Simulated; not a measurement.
**Run report: TaH₃Cl₃O₂F, nudged elastic band (part 2 of 2)**

The same run, continued: TaH₃Cl₃O₂F; RKS PBE0-D4/def2-SVP. It belongs to a series of runs on one base structure; here: band between the two ends.

Geometry of the input (Å):
```
Ta 0.0060  -0.0603  -0.0883
O  1.9505  0.1412  -0.2034
H  2.4419  0.3079  0.6127
O  0.2694  -0.5877  1.7131
H  -0.0965  -1.2017  2.3568
Cl -0.0717  0.0568  -2.4225
Cl -0.7966  2.0293  0.3369
Cl -1.8531  -1.4777  -0.1204
F  1.1492  -2.1290  -0.5889
H  1.9160  -1.5655  -0.6178
```

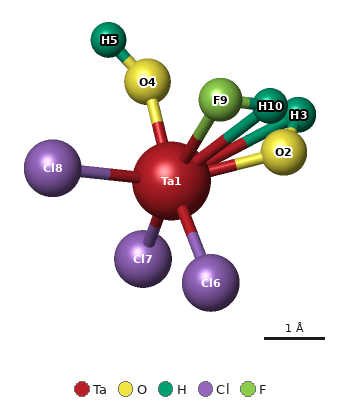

*The structure as given in the input (ball-and-stick view, seen at a tilt; atoms are numbered from 1 in the order of the input). Sticks mark near contacts.*

What the program printed, continued:
```
NEB iter  48: max|band force component| = 3.872e-2 eV/Å  barrier→ = 0.0565 eV  barrier← = 1.0052 eV  CI = image 1  Δτ_max = 0.0327 Å  (298 SCF iters)
the calculation of the forces begins
reference -45951.87928240 eV, -1688.7004163256 hartree; 46, 46 occupied and 97, 97 virtual orbitals, 1442 factors
1446 factors; integrals over basis functions are off by at most 1.3e-3 eV
mean field -45950.89858241 eV, -1688.6643762659 hartree, gradient 2.0e-5 eV, S^2 0.000000; 1 other end points of the search recorded, 0 dependent functions left out
the calculation of the forces begins
reference -45950.89863370 eV, -1688.6643781506 hartree; 46, 46 occupied and 97, 97 virtual orbitals, 1446 factors
NEB iter  49: max|band force component| = 2.870e-2 eV/Å  barrier→ = 0.0565 eV  barrier← = 1.0052 eV  CI = image 1  Δτ_max = 0.0000 Å  (569 SCF iters)
```

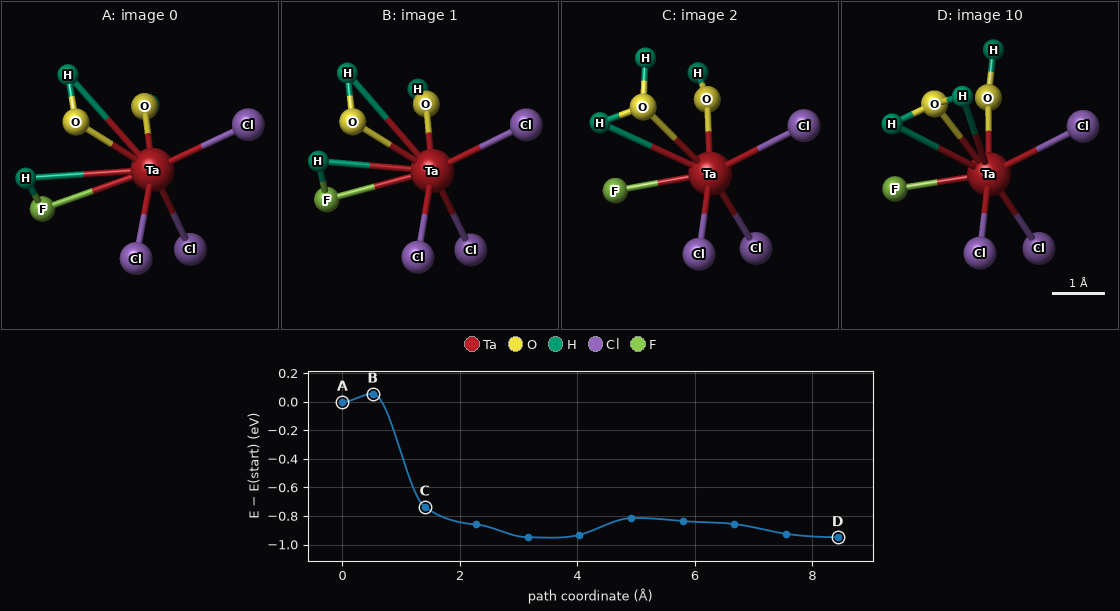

*Images of the last band (counted from 0; ball-and-stick, seen at a tilt) above the energy along the path; the line is a cubic interpolation that uses the forces.*

The highest image is number 1, 0.057 eV above the start and 1.005 eV above the end (the climbing image); the end lies 0.949 eV below the start. The path is 8.43 Å long. The band converged in 49 iterations.

```
Total energy: -45951.17799725 eV, -1688.6746445719 hartree
Atom 0 at    -0.054673    -0.166665    -0.119473 Å, force     0.000055    -0.000191    -0.000044 eV/Å
Atom 1 at     1.994142    -0.003783    -0.239352 Å, force    -0.000007     0.000219    -0.000064 eV/Å
Atom 2 at     2.480676     0.240207     0.558429 Å, force     0.000019     0.000067    -0.000041 eV/Å
Atom 3 at     0.176155    -0.610438     1.692701 Å, force     0.000045     0.000172     0.000078 eV/Å
Atom 4 at     0.113388    -1.207331     2.442185 Å, force    -0.000073    -0.000224    -0.000093 eV/Å
Atom 5 at    -0.059163     0.059275    -2.443418 Å, force    -0.000025    -0.000058    -0.000017 eV/Å
Atom 6 at    -0.712880     1.984776     0.282055 Å, force     0.000111     0.000007     0.000033 eV/Å
Atom 7 at    -1.967691    -1.462234    -0.213450 Å, force    -0.000107     0.000011    -0.000015 eV/Å
Atom 8 at     1.087525    -2.034931    -0.530850 Å, force     0.000111     0.000285     0.000088 eV/Å
Atom 9 at     1.857620    -1.285574    -0.450827 Å, force    -0.000129    -0.000287     0.000076 eV/Å
Dipole moment:     0.508797    -0.060164     0.882530 e Å
this run last wrote the band of iteration 49 to [file]
```

The last band as extended XYZ (Å, eV, eV/Å):
```
10
Properties=species:S:1:pos:R:3:forces:R:3 image=0 energy=-45951.23446
Ta    0.0060   -0.0603   -0.0883    0.0161   0.0027  -0.0011
O     1.9505    0.1412   -0.2034   -0.0028  -0.0003   0.0115
H     2.4419    0.3079    0.6127   -0.0068  -0.0010  -0.0131
O     0.2694   -0.5877    1.7131   -0.0082  -0.0055   0.0131
H    -0.0965   -1.2017    2.3568    0.0051   0.0058  -0.0116
Cl   -0.0717    0.0568   -2.4225    0.0009  -0.0011   0.0020
Cl   -0.7966    2.0293    0.3369    0.0014  -0.0004  -0.0003
Cl   -1.8531   -1.4777   -0.1204   -0.0004  -0.0028   0.0002
F     1.1492   -2.1290   -0.5889   -0.0238  -0.0194  -0.0002
H     1.9160   -1.5655   -0.6178    0.0186   0.0219  -0.0004
10
Properties=species:S:1:pos:R:3:forces:R:3 image=1 energy=-45951.17795
Ta   -0.0547   -0.1667   -0.1195    0.0001  -0.0002   0.0000
O     1.9941   -0.0038   -0.2394    0.0000   0.0002  -0.0001
H     2.4807    0.2402    0.5584    0.0000   0.0001   0.0000
O     0.1762   -0.6104    1.6927    0.0000   0.0002   0.0001
H     0.1134   -1.2073    2.4422   -0.0001  -0.0002  -0.0001
Cl   -0.0592    0.0593   -2.4434    0.0000  -0.0001   0.0000
Cl   -0.7129    1.9848    0.2821    0.0001   0.0000   0.0000
Cl   -1.9677   -1.4622   -0.2135   -0.0001   0.0000   0.0000
F     1.0875   -2.0349   -0.5309    0.0001   0.0003   0.0001
H     1.8576   -1.2856   -0.4508   -0.0001  -0.0003   0.0001
10
Properties=species:S:1:pos:R:3:forces:R:3 image=2 energy=-45951.96897
Ta   -0.1771   -0.4438   -0.1703   -0.0526  -0.1235  -0.0195
O     2.0578    0.0379   -0.2286    0.0291   0.0139  -0.0016
H     2.4744    0.3341    0.5908    0.0018   0.0307   0.0139
O     0.1078   -0.7363    1.6648   -0.0294  -0.0565  -0.0112
H     0.1653   -1.1811    2.5112    0.0255   0.0056   0.0282
Cl   -0.0862   -0.0303   -2.4779   -0.0137  -0.0310  -0.0132
Cl   -0.5273    1.8316    0.2220    0.0925  -0.0631  -0.0180
Cl   -2.2647   -1.3699   -0.2079   -0.1363   0.0528   0.0046
F     0.8249   -2.0482   -0.5333   -0.1271  -0.0066  -0.0062
H     2.3403   -0.8808   -0.3929    0.2102   0.1778   0.0229
10
Properties=species:S:1:pos:R:3:forces:R:3 image=3 energy=-45952.09386
Ta   -0.1707   -0.6289   -0.1906    0.0019  -0.0106  -0.0022
O     2.0377   -0.0323   -0.2208    0.0029  -0.0082   0.0029
H     2.3645    0.6918    0.3273   -0.0092   0.0231  -0.0194
O     0.0671   -1.0283    1.6319   -0.0020  -0.0221  -0.0018
H     0.0074   -0.8825    2.5774   -0.0126   0.0208   0.0054
Cl   -0.1974    0.0188   -2.4486   -0.0062   0.0029   0.0016
Cl   -0.3040    1.6546    0.4048    0.0173  -0.0113   0.0128
Cl   -2.3518   -1.3321   -0.2333   -0.0076   0.0060  -0.0016
F     0.8027   -2.1759   -0.6675   -0.0039  -0.0064  -0.0090
H     2.6594   -0.7719   -0.2026    0.0195   0.0058   0.0114
10
Properties=species:S:1:pos:R:3:forces:R:3 image=4 energy=-45952.18329
Ta   -0.1998   -0.6688   -0.0807   -0.0199  -0.0033   0.0195
O     2.0449   -0.1258    0.0822   -0.0123   0.0014  -0.0093
H     2.1834    0.8180   -0.0852    0.0098  -0.0015  -0.0011
O    -0.0638   -1.0578    1.7368   -0.0014  -0.0018  -0.0023
H     0.2338   -0.9564    2.6429    0.0016   0.0007  -0.0017
Cl    0.1428   -0.0015   -2.3313    0.0081   0.0023   0.0055
Cl   -0.3116    1.6326    0.4658    0.0016   0.0009  -0.0049
Cl   -2.3914   -1.2538   -0.3498   -0.0026   0.0008  -0.0015
F     0.7140   -2.2575   -0.5299    0.0070  -0.0044  -0.0034
H     2.5628   -0.6157   -0.5729    0.0081   0.0048  -0.0008
10
Properties=species:S:1:pos:R:3:forces:R:3 image=5 energy=-45952.16622
Ta   -0.2380   -0.6066   -0.0677   -0.0226  -0.0119   0.0065
O     2.0197   -0.0952    0.0886   -0.0067  -0.0769   0.0752
H     2.1736    0.8504    0.2251   -0.0087   0.0367  -0.0908
O    -0.0371   -0.8831    1.7780   -0.0101  -0.0348   0.0092
H     0.4939   -1.4045    2.3873    0.0035   0.0203   0.0226
Cl    0.2007   -0.2810   -2.3779    0.0412   0.0158   0.0202
Cl   -0.3699    1.7250    0.2355    0.0221  -0.0114   0.0072
Cl   -2.4437   -1.1567   -0.2617   -0.0042   0.0093  -0.0131
F     0.6162   -2.2753   -0.3199   -0.0207  -0.0170   0.0026
H     2.4996   -0.3595   -0.7092    0.0061   0.0697  -0.0396
10
Properties=species:S:1:pos:R:3:forces:R:3 image=6 energy=-45952.04920
Ta   -0.2409   -0.5044   -0.1308   -0.0204   0.0033  -0.0031
O     1.9745    0.1617   -0.2215    0.0035  -0.0048  -0.0006
H     2.3347    0.5347    0.5939   -0.0058   0.0172  -0.0017
O     0.1142   -0.7305    1.7253    0.0078  -0.0098  -0.0048
H     0.4425   -1.4742    2.2410   -0.0012   0.0013   0.0044
Cl   -0.0496   -0.3020   -2.4660   -0.0034   0.0031   0.0007
Cl   -0.5249    1.7847    0.1757    0.0048   0.0003   0.0004
Cl   -2.4029   -1.2448   -0.1173   -0.0003   0.0011  -0.0009
F     0.7212   -2.1393   -0.3359    0.0088   0.0028   0.0005
H     2.5463   -0.5727   -0.4863    0.0061  -0.0145   0.0052
10
Properties=species:S:1:pos:R:3:forces:R:3 image=7 energy=-45952.06968
Ta   -0.2479   -0.5113   -0.0947    0.0020  -0.0030   0.0062
O     1.9424    0.1702   -0.1069   -0.0026  -0.0033   0.0048
H     2.4597    0.0809    0.7032    0.0051  -0.0223   0.0037
O     0.1419   -0.6413    1.7663    0.0023   0.0030  -0.0011
H     0.4577   -1.4298    2.2229    0.0004   0.0054   0.0013
Cl    0.2025   -0.3084   -2.4071    0.0135  -0.0012   0.0027
Cl   -0.7123    1.7567    0.1386   -0.0096   0.0011  -0.0017
Cl   -2.3965   -1.2807   -0.1731   -0.0015   0.0005  -0.0016
F     0.5915   -2.2192   -0.2063   -0.0080  -0.0034   0.0050
H     2.4761   -0.1039   -0.8649   -0.0015   0.0232  -0.0193
10
Properties=species:S:1:pos:R:3:forces:R:3 image=8 energy=-45952.09070
Ta   -0.2304   -0.5295   -0.0624    0.0052  -0.0032   0.0120
O     1.9679    0.2030    0.0292    0.0026   0.0037   0.0122
H     2.5776   -0.4412    0.4134    0.0036  -0.0320  -0.0251
O    -0.0078   -0.7359    1.7928   -0.0125  -0.0015  -0.0015
H     0.3858   -1.3204    2.4464   -0.0034   0.0109   0.0153
Cl    0.2886   -0.2232   -2.3670    0.0043   0.0014  -0.0003
Cl   -0.7106    1.7374    0.1566    0.0027  -0.0002  -0.0023
Cl   -2.3467   -1.3476   -0.3128    0.0028  -0.0042  -0.0065
F     0.7378   -2.1640   -0.2287    0.0069   0.0037   0.0010
H     2.2530    0.3345   -0.8896   -0.0121   0.0213  -0.0049
10
Properties=species:S:1:pos:R:3:forces:R:3 image=9 energy=-45952.15919
Ta   -0.2121   -0.6285   -0.0799   -0.0037   0.0032  -0.0066
O     1.9954    0.0821    0.1278    0.0025  -0.0193   0.0197
H     2.5474   -0.7086    0.0320    0.0040  -0.0236  -0.0358
O    -0.0562   -0.9531    1.7469   -0.0065  -0.0138  -0.0002
H     0.2944   -0.9095    2.6379   -0.0030   0.0456   0.0191
Cl    0.2651   -0.0368   -2.3331   -0.0026   0.0081  -0.0013
Cl   -0.6289    1.6425    0.3289    0.0040  -0.0087   0.0071
Cl   -2.3222   -1.4282   -0.4222    0.0020  -0.0073  -0.0068
F     0.8265   -2.1837   -0.4211    0.0116  -0.0056  -0.0087
H     2.2057    0.6371   -0.6392   -0.0083   0.0213   0.0135
10
Properties=species:S:1:pos:R:3:forces:R:3 image=10 energy=-45952.18313
Ta   -0.1858   -0.7097   -0.0936   -0.0064   0.0010   0.0088
O     2.0317   -0.0755    0.1171   -0.0053  -0.0068   0.0083
H     2.5925   -0.5817   -0.4882    0.0111  -0.0087  -0.0072
O    -0.0978   -1.0066    1.7458    0.0018   0.0130  -0.0065
H     0.1539   -0.7943    2.6470   -0.0009  -0.0072   0.0021
Cl    0.2145   -0.1156   -2.3550    0.0010  -0.0082  -0.0006
Cl   -0.3996    1.6074    0.3483   -0.0036   0.0022   0.0049
Cl   -2.3430   -1.3904   -0.4100    0.0005   0.0012  -0.0018
F     0.7987   -2.2820   -0.4382    0.0042   0.0042  -0.0057
H     2.1500    0.8617   -0.0952   -0.0023   0.0095  -0.0023
```

Results in brief:

- outcome: converged
- highest image above the start: 0.057 eV
- highest image above the end: 1.005 eV
- hardware: 4 threads of Arm Neoverse V1, 24 GiB of memory available, shared host
- wall time: 30 min (CPU time 1.9 h)
- peak memory: 0.55 GiB

Remarks:

Whether the highest image is a saddle point, and of what order, was not checked.
